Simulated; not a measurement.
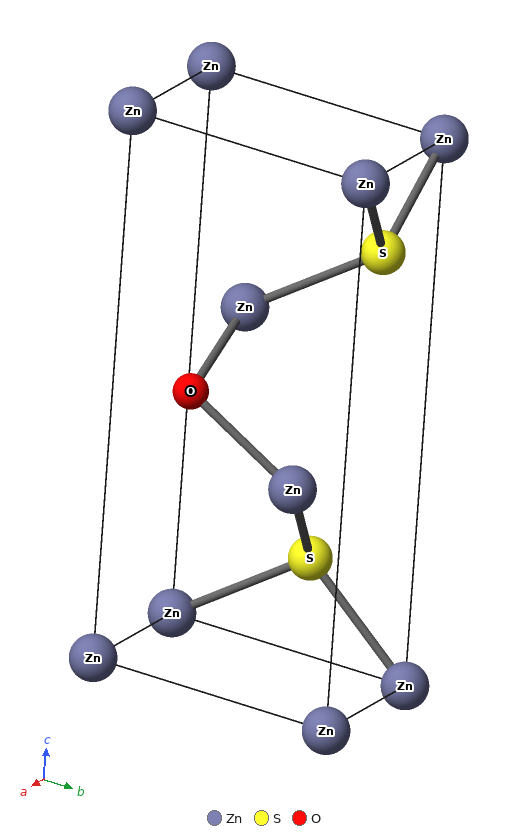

Shown here is a ball-and-stick view of the crystal, taken slightly off an axis. The frame is the cell (the run's own, in a reduced setting); atoms at its boundary are shown with their periodic copies.

```
CELL_PARAMETERS angstrom
0.00000 -3.68742 0.00000
3.68742 0.00000 0.00000
-1.84371 1.84371 7.57981
ATOMIC_POSITIONS crystal
Zn 0.68669 0.68669 0.37338
Zn 0.31331 0.31331 0.62662
Zn 0.00000 0.00000 0.00000
S 0.40650 0.90650 0.81300
S 0.09350 0.59350 0.18700
O 0.75000 0.25000 0.50000
```

Run with DFT PBE, scalar-relativistic, plane waves, PAW and these settings: 420 eV cutoff, k-points about 0.24 Å⁻¹ apart, Gaussian smearing of 0.02 eV, no spin polarisation.

### How charged are the atoms, by the Bader scheme?

Zn +0.89 to +1.04 e; S -0.89 e; O -1.19 e.

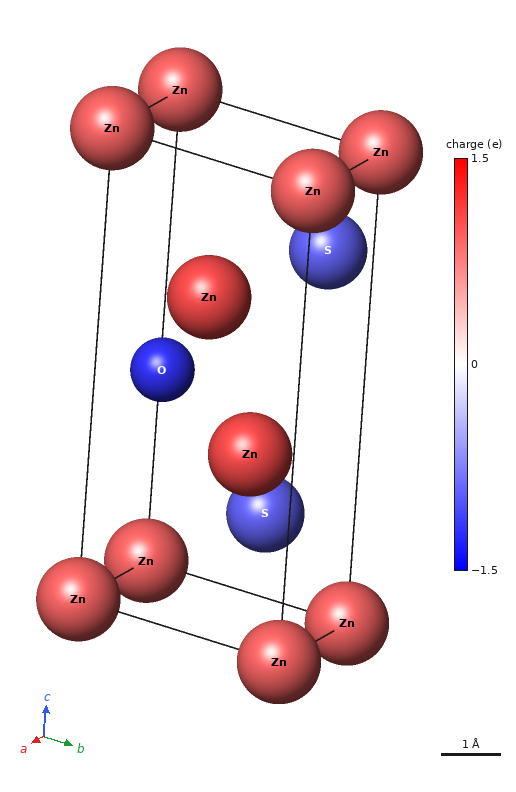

The atoms coloured by those charges.

Starting structure: a structure type filled with these elements by a generator (whether the compound takes this form wasn't checked). Earlier steps of the study, as a rule a relaxation of our own, may have changed the cell and positions, so they can lie some per cent off the listed ones. It went into a calculation with the program.

The PBE single point behind this (6 atoms in its input) took 72 s on 4 threads of Arm Neoverse V2, with a peak memory of 0.98 GiB. Launch command: `dft run input.yaml --threads 4 --pin off --max-ram 8192MiB --backend cpu --events-out ev --progress --plain --runs-dir out`. The host was shared, so the time is rough. The program was a development build.
